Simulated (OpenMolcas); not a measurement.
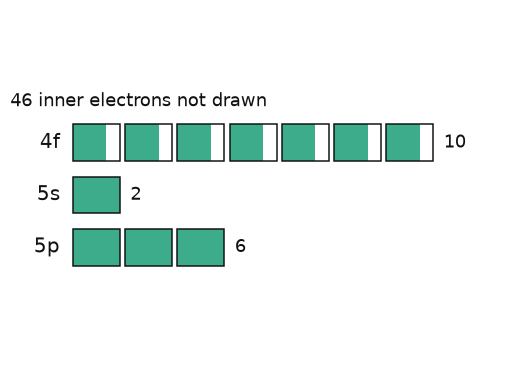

The outer shells of the leading configuration of the lowest level: a box for each of the 2l + 1 orbitals, shaded by the share of the shell that is filled, with the electron count at the right.

**Run report: Dy²⁺ complex, multiconfigurational calculation (part 1 of 2)**

System: Dy²⁺ with 6 ligands (Cl; octahedron, 2.92 Å), neutralised by 6 outer point charges of +0.67 e, whose field is part of the energies.
Method: state-averaged CASSCF, active space 10 electrons in the shell 4f, basis ANO-RCC-VDZP on the metal and ANO-RCC-VDZP on the ligands, DKH2 scalar Hamiltonian, spin-orbit coupling by RASSI with atomic mean-field integrals (OpenMolcas).

## Log (extracts)
```
--- SEWARD ---
Basis set label: DY.ANO-RCC...7S6P4D2F1G.

      Electronic valence basis set:
      ------------------
      Associated Effective Charge  66.000000 au
      Associated Actual Charge     66.000000 au
      Nuclear Model: Point charge

      Shell  nPrim  nBasis  Cartesian Spherical Contaminant
         s      25       7        X
         p      22       6        X
         d      15       4                 X
         f      11       2                 X
         g       4       1                 X
                  Relativistic Douglas-Kroll-Hess integrals:
                    - DKH order of Hamiltonian: 2
                    - DKH order of Properties : 0
                  Atomic mean-field integrals
--- RASSCF ---
Wave function specifications:
      -----------------------------

      Number of closed shell electrons         162
      Number of electrons in active shells      10
      Max number of holes in RAS1 space          0
      Max nr of electrons in RAS3 space          0
      Number of inactive orbitals               81
      Number of active orbitals                  7
      Number of secondary orbitals              88
      Spin quantum number                      2.0
      State symmetry                             1
Orbital specifications:
      -----------------------

      Symmetry species                           1   2
                                                ag  au
      Frozen orbitals                            0   0
      Inactive orbitals                         42  39
      Active orbitals                            0   7
      RAS1 orbitals                              0   0
      RAS2 orbitals                              0   7
      RAS3 orbitals                              0   0
      Secondary orbitals                        48  40
      Deleted orbitals                           0   0
      Number of basis functions                 90  86
      Number of CSFs                            35
      Number of root(s) required                35
      Iter CI   SX   CI       RASSCF       Energy    max ROT     max BLB   max BLB  Level Ln srch  Step   QN
          iter iter root      energy       change     param      element    value   shift minimum  type update
 Nr of preliminary CI iterations:   1
      Total energies have been shifted. Add               -14000.00 au
        1   1   12    0  -912.98654679    0.00E+00  -4.44E-02   17  61 2 -1.58E-01*  0.66   0.00    SX    NO
        2   1   11    0  -913.25934130   -2.73E-01* -2.05E-02   43  50 2  8.58E-02*  0.78   0.00    SX    NO
        3   1   12    0  -913.29607975   -3.67E-02*  1.65E-02   43  50 2 -7.37E-02*  0.61   0.00    SX    NO
        4   1   11    0  -913.30343621   -7.36E-03*  1.43E-02   41  48 2  6.80E-02*  0.73   0.00    SX    NO
        5   1   12    0  -913.30624376   -2.81E-03*  1.20E-02   43  50 2 -5.82E-02*  0.61   0.57    SX   YES
        6   1   11    0  -913.30815926   -1.92E-03* -9.40E-03   43  50 2  4.66E-02*  0.71   0.58    SX   YES
        7   1   11    0  -913.30932373   -1.16E-03*  7.52E-03   43  50 2 -3.58E-02*  0.63   0.57    SX   YES
        8   1   11    0  -913.30982967   -5.06E-04*  3.31E-03   43  50 2  3.03E-02*  0.69   0.55    LS   YES
        9   1    9    0  -913.31084675   -1.02E-03*  1.18E-03   42  45 1  2.91E-03*  0.67   1.02    QN   YES
       10   1    8    0  -913.31089809   -5.13E-05* -1.26E-03   42  45 1  1.40E-03*  0.66   2.07    LS   YES
       11   1    8    0  -913.31091750   -1.94E-05*  1.81E-04   41  48 2 -7.01E-04*  0.66   1.04    QN   YES
       12   1    8    0  -913.31091963   -2.13E-06*  9.30E-05   20  57 1 -2.26E-04*  0.66   1.52    LS   YES
       13   1    8    0  -913.31091990   -2.68E-07*  7.67E-05   43  50 2  3.24E-04*  0.66   0.97    QN   YES
       14   1    7    0  -913.31092026   -3.55E-07* -4.68E-05   43  50 2  1.02E-04*  0.66   1.61    LS   YES
       15   1    6    0  -913.31092032   -6.00E-08*  1.82E-05   12  60 1  4.85E-05   0.66   1.00    QN   YES
       16   1    6    0  -913.31092034   -2.12E-08* -2.74E-05   33  81 2 -1.94E-05   0.66   2.50    LS   YES
       17   1    6    0  -913.31092034   -1.13E-09   1.15E-05   12  60 1 -4.16E-05   0.66   0.53    QN   YES
      Convergence after 17 iterations
       18   1    6    0  -913.31092034   -5.33E-09   1.15E-05   12  60 1 -4.04E-06   0.66   0.53    QN   YES
      Natural orbitals and occupation numbers for root  1
      sym 2:   1.000000   1.836692   1.836692   1.163308   1.836692   1.163308   1.163308
      Natural orbitals and occupation numbers for root  2
      sym 2:   1.740213   1.588385   1.028960   1.246155   1.510444   1.479641   1.406203
      Natural orbitals and occupation numbers for root  3
      sym 2:   1.028436   1.475019   1.737858   1.584133   1.516831   1.249081   1.408642
::    RASSCF root number  1 Total energy: -14913.38578768
::    RASSCF root number  2 Total energy: -14913.38567626
::    RASSCF root number  3 Total energy: -14913.38567626
::    RASSCF root number  4 Total energy: -14913.38567626
::    RASSCF root number  5 Total energy: -14913.38558076
::    RASSCF root number  6 Total energy: -14913.38558076
::    RASSCF root number  7 Total energy: -14913.38542530
::    RASSCF root number  8 Total energy: -14913.38542530
::    RASSCF root number  9 Total energy: -14913.38542530
::    RASSCF root number 10 Total energy: -14913.38540249
::    RASSCF root number 11 Total energy: -14913.38535454
::    RASSCF root number 12 Total energy: -14913.38535454
::    RASSCF root number 13 Total energy: -14913.38535454
::    RASSCF root number 14 Total energy: -14913.31100471
::    RASSCF root number 15 Total energy: -14913.31100471
::    RASSCF root number 16 Total energy: -14913.31100471
::    RASSCF root number 17 Total energy: -14913.31092086
::    RASSCF root number 18 Total energy: -14913.31086017
::    RASSCF root number 19 Total energy: -14913.31086017
::    RASSCF root number 20 Total energy: -14913.31086017
::    RASSCF root number 21 Total energy: -14913.31085818
::    RASSCF root number 22 Total energy: -14913.26860292
::    RASSCF root number 23 Total energy: -14913.26860292
::    RASSCF root number 24 Total energy: -14913.26860292
::    RASSCF root number 25 Total energy: -14913.26833698
::    RASSCF root number 26 Total energy: -14913.26833698
::    RASSCF root number 27 Total energy: -14913.26811332
::    RASSCF root number 28 Total energy: -14913.26811332
::    RASSCF root number 29 Total energy: -14913.26811332
::    RASSCF root number 30 Total energy: -14913.26780922
--- RASSCF ---
Wave function specifications:
      -----------------------------

      Number of closed shell electrons         162
      Number of electrons in active shells      10
      Max number of holes in RAS1 space          0
      Max nr of electrons in RAS3 space          0
      Number of inactive orbitals               81
      Number of active orbitals                  7
      Number of secondary orbitals              88
      Spin quantum number                      1.0
      State symmetry                             1
Orbital specifications:
      -----------------------

      Symmetry species                           1   2
                                                ag  au
      Frozen orbitals                            0   0
      Inactive orbitals                         42  39
      Active orbitals                            0   7
      RAS1 orbitals                              0   0
      RAS2 orbitals                              0   7
      RAS3 orbitals                              0   0
      Secondary orbitals                        48  40
      Deleted orbitals                           0   0
      Number of basis functions                 90  86
      Number of CSFs                           210
      Number of root(s) required               162
      Iter CI   SX   CI       RASSCF       Energy    max ROT     max BLB   max BLB  Level Ln srch  Step   QN
          iter iter root      energy       change     param      element    value   shift minimum  type update
 Nr of preliminary CI iterations:   1
        1   1    0    0-14913.20995043    0.00E+00   0.00E+00   42  49 2 -9.40E-03*  0.00   0.00    SX    NO
      Natural orbitals and occupation numbers for root  1
      sym 2:   1.443741   1.439538   1.410374   1.429176   1.413335   1.426232   1.437604
      Natural orbitals and occupation numbers for root  2
      sym 2:   1.439500   1.426232   1.429194   1.443682   1.437598   1.410434   1.413360
      Natural orbitals and occupation numbers for root  3
      sym 2:   1.406000   1.426232   1.444966   1.406012   1.430162   1.444933   1.441695
::    RASSCF root number  1 Total energy: -14913.29712691
::    RASSCF root number  2 Total energy: -14913.29712691
::    RASSCF root number  3 Total energy: -14913.29712691
::    RASSCF root number  4 Total energy: -14913.29712200
::    RASSCF root number  5 Total energy: -14913.29712200
::    RASSCF root number  6 Total energy: -14913.29712200
::    RASSCF root number  7 Total energy: -14913.29702751
::    RASSCF root number  8 Total energy: -14913.29700959
::    RASSCF root number  9 Total energy: -14913.29700959
::    RASSCF root number 10 Total energy: -14913.29700959
::    RASSCF root number 11 Total energy: -14913.29699795
::    RASSCF root number 12 Total energy: -14913.29699795
::    RASSCF root number 13 Total energy: -14913.29697131
::    RASSCF root number 14 Total energy: -14913.29697131
::    RASSCF root number 15 Total energy: -14913.29697131
::    RASSCF root number 16 Total energy: -14913.27240291
::    RASSCF root number 17 Total energy: -14913.27240291
::    RASSCF root number 18 Total energy: -14913.27240291
::    RASSCF root number 19 Total energy: -14913.27236499
::    RASSCF root number 20 Total energy: -14913.27236499
::    RASSCF root number 21 Total energy: -14913.27236499
::    RASSCF root number 22 Total energy: -14913.27230382
::    RASSCF root number 23 Total energy: -14913.27230382
::    RASSCF root number 24 Total energy: -14913.27229374
::    RASSCF root number 25 Total energy: -14913.27229374
::    RASSCF root number 26 Total energy: -14913.27229374
::    RASSCF root number 27 Total energy: -14913.26298620
::    RASSCF root number 28 Total energy: -14913.26298620
::    RASSCF root number 29 Total energy: -14913.26298620
::    RASSCF root number 30 Total energy: -14913.26292352
--- RASSCF ---
Wave function specifications:
      -----------------------------

      Number of closed shell electrons         162
      Number of electrons in active shells      10
      Max number of holes in RAS1 space          0
      Max nr of electrons in RAS3 space          0
      Number of inactive orbitals               81
      Number of active orbitals                  7
      Number of secondary orbitals              88
      Spin quantum number                      0.0
      State symmetry                             1
Orbital specifications:
      -----------------------

      Symmetry species                           1   2
                                                ag  au
      Frozen orbitals                            0   0
      Inactive orbitals                         42  39
      Active orbitals                            0   7
      RAS1 orbitals                              0   0
      RAS2 orbitals                              0   7
      RAS3 orbitals                              0   0
      Secondary orbitals                        48  40
      Deleted orbitals                           0   0
      Number of basis functions                 90  86
      Number of CSFs                           196
      Number of root(s) required               162
      Iter CI   SX   CI       RASSCF       Energy    max ROT     max BLB   max BLB  Level Ln srch  Step   QN
          iter iter root      energy       change     param      element    value   shift minimum  type update
 Nr of preliminary CI iterations:   1
        1   1    0    0-14913.13497338    0.00E+00   0.00E+00   42  49 2 -1.64E-02*  0.00   0.00    SX    NO
      Natural orbitals and occupation numbers for root  1
      sym 2:   1.123682   1.689758   1.652224   1.285460   1.652109   1.311293   1.285474
      Natural orbitals and occupation numbers for root  2
      sym 2:   1.112621   1.298871   1.757267   1.584361   1.649896   1.321304   1.275680
      Natural orbitals and occupation numbers for root  3
      sym 2:   1.112615   1.649858   1.757298   1.275689   1.584366   1.298872   1.321301
::    RASSCF root number  1 Total energy: -14913.24305070
::    RASSCF root number  2 Total energy: -14913.24305070
::    RASSCF root number  3 Total energy: -14913.24305070
::    RASSCF root number  4 Total energy: -14913.24301538
::    RASSCF root number  5 Total energy: -14913.24301538
::    RASSCF root number  6 Total energy: -14913.24297094
::    RASSCF root number  7 Total energy: -14913.24297094
::    RASSCF root number  8 Total energy: -14913.24297094
::    RASSCF root number  9 Total energy: -14913.24294835
::    RASSCF root number 10 Total energy: -14913.24294835
::    RASSCF root number 11 Total energy: -14913.24294835
::    RASSCF root number 12 Total energy: -14913.24283699
::    RASSCF root number 13 Total energy: -14913.24277025
::    RASSCF root number 14 Total energy: -14913.24277025
::    RASSCF root number 15 Total energy: -14913.24277025
::    RASSCF root number 16 Total energy: -14913.24275578
::    RASSCF root number 17 Total energy: -14913.24275578
::    RASSCF root number 18 Total energy: -14913.22693809
::    RASSCF root number 19 Total energy: -14913.22693809
::    RASSCF root number 20 Total energy: -14913.22693809
::    RASSCF root number 21 Total energy: -14913.22644357
::    RASSCF root number 22 Total energy: -14913.22644357
::    RASSCF root number 23 Total energy: -14913.21461531
::    RASSCF root number 24 Total energy: -14913.21443146
::    RASSCF root number 25 Total energy: -14913.21443146
::    RASSCF root number 26 Total energy: -14913.21443146
::    RASSCF root number 27 Total energy: -14913.21428791
::    RASSCF root number 28 Total energy: -14913.21428791
::    RASSCF root number 29 Total energy: -14913.21409193
::    RASSCF root number 30 Total energy: -14913.21409193
```

(Continued in part 2.) Outcome of the run: converged.

Timing: the OpenMolcas run behind this (7 atoms in its input) took 1.7 min of wall time on one thread of Arm Neoverse V2. The command was `OMP_NUM_THREADS=1 MOLCAS_MEM=2457 MOLCAS_PROJECT=a pymolcas a.inp > a.log`. The host was shared, so the time is rough.
